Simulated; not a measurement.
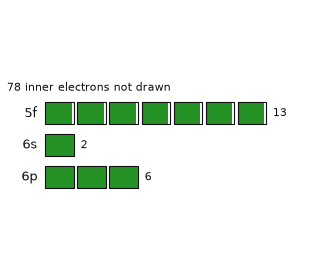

Fig. 1: The outer shells as the input fills them: a box for each of the 2l + 1 orbitals, shaded by the share of the shell that is filled, with the electron count at the right.

**Run report: Md²⁺, atomic calculation**

System: the Md²⁺ ion in the configuration [Rn] 5f13 (high spin).
Method: scalar-relativistic Kohn-Sham, Slater X-alpha with alpha = 0.649, spin-polarised, spherical densities, point nucleus (the in-house radial solver).

### Key numbers

```tsv
quantity	value
outcome	converged
total energy	−35610.9203 hartree
kinetic energy	44033.2346 hartree
electron–nucleus energy	−92143.3507 hartree
Hartree energy	13018.0732 hartree
exchange–correlation energy	−518.877438 hartree
radius at density 0.001 e/bohr³	3.49 bohr
SCF iterations	16
hardware	1 CPU thread, shared host
wall time	0.51 s
```

### The input
```
Z 101
configuration [Rn] 5f13
relativity scalar-relativistic
functional xalpha 0.649
spin polarised
nucleus point
c 137.035999084
```

Energies in input and log are in hartree, lengths in bohr.

### Log
```
1s      1   1.0000       -5386.14673661
2s      1   1.0000       -1045.20602725
2p      1   3.0000        -833.91305421
3s      1   1.0000        -271.67923146
3p      1   3.0000        -214.35234549
3d      1   5.0000        -172.15568715
4s      1   1.0000         -73.04772083
4p      1   3.0000         -54.43337166
4d      1   5.0000         -38.37143588
4f      1   7.0000         -22.21786027
5s      1   1.0000         -17.20913656
5p      1   3.0000         -11.20934730
5d      1   5.0000          -5.68043520
5f      1   7.0000          -0.69330188
6s      1   1.0000          -2.78423290
6p      1   3.0000          -1.43033809
1s      2   1.0000       -5386.14674701
2s      2   1.0000       -1045.20569661
2p      2   3.0000        -833.91271983
3s      2   1.0000        -271.67398427
3p      2   3.0000        -214.34678700
3d      2   5.0000        -172.15113009
4s      2   1.0000         -73.04378345
4p      2   3.0000         -54.42969835
4d      2   5.0000         -38.36736269
4f      2   7.0000         -22.21225285
5s      2   1.0000         -17.19242527
5p      2   3.0000         -11.18874089
5d      2   5.0000          -5.65722706
5f      2   6.0000          -0.67144807
6s      2   1.0000          -2.76401931
6p      2   3.0000          -1.41610929
Etot -35610.920289822105
Ekin 44033.23464528681
Encl -92143.35067119973
Eh 13018.073173625504
Exc -518.877437534687
err 1.1522385477057597e-08
it 16
```

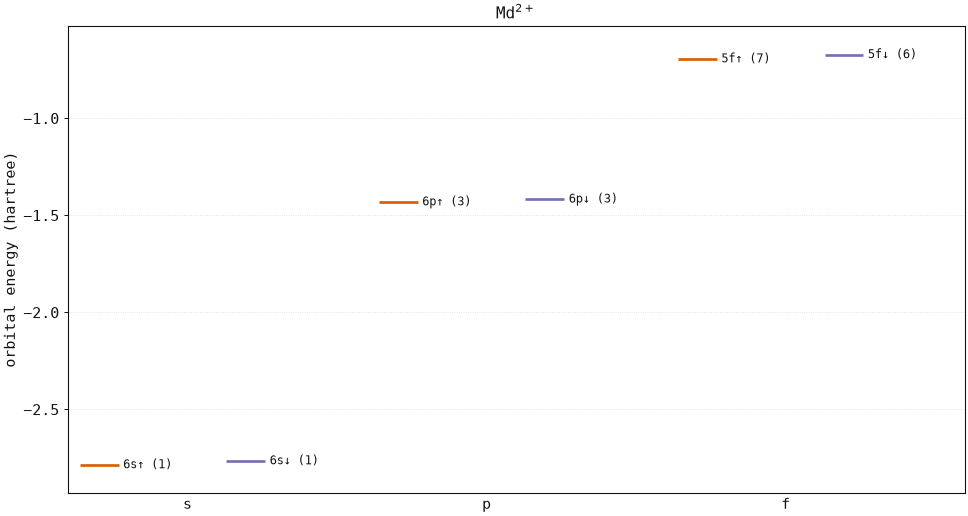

Fig. 2: The outer levels are drawn (occupations in brackets, up spins at the left of each column and down spins at the right). The highest occupied level is 5f down at −0.671 hartree. From the top down the occupied levels run 5f down (−0.671 hartree), 5f up (−0.693 hartree), 6p down (−1.42 hartree), 6p up (−1.43 hartree), 6s down (−2.76 hartree), 6s up (−2.78 hartree). The largest exchange splitting (down less up) among the shells drawn in both spins is that of 5f, 0.0219 hartree.

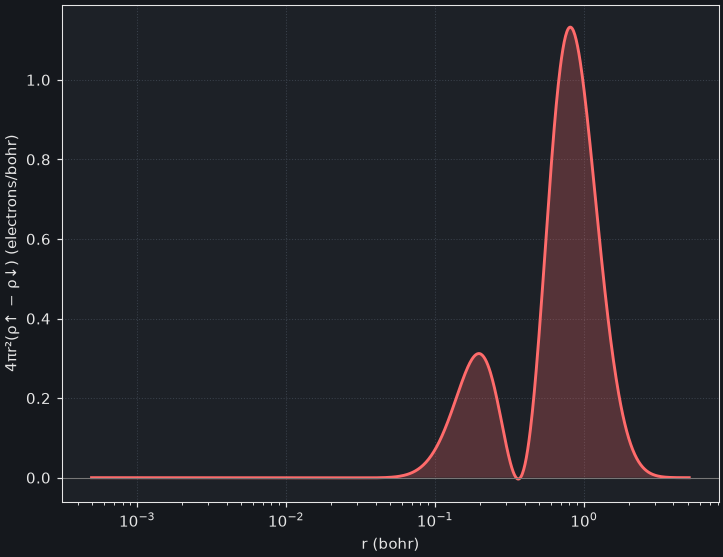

Fig. 3: The radial spin density. The curve integrates to 1 unpaired electron, held by 5f (+1). Its largest value, 1.13 electrons/bohr, lies near r = 0.81 bohr. Regions of the opposite sign are negligible.

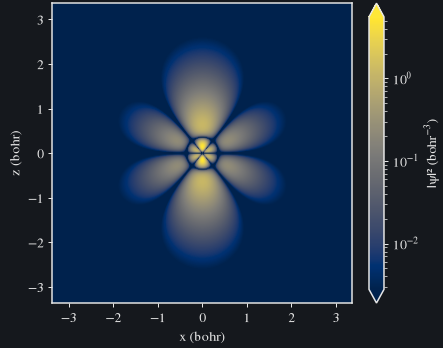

Fig. 4: The 5f(z³) orbital of up spin. In the xz plane through the nucleus, the colour gives |ψ|² on a logarithmic scale. The radial function comes from the spherical calculation and is multiplied by a real spherical harmonic; the overall sign is chosen so that the largest lobe of P(r) is positive; at the scalar-relativistic level it is the large component. It has the nodal plane xy and two cones about z and 1 radial node, at r = 0.363 bohr. The outermost maximum of P² lies at 0.807 bohr, ⟨r⟩ = 1.08 bohr, 90 % of the charge lies within 1.75 bohr, and the eigenvalue is −18.9 eV, with 7 electrons in the shell for this spin.
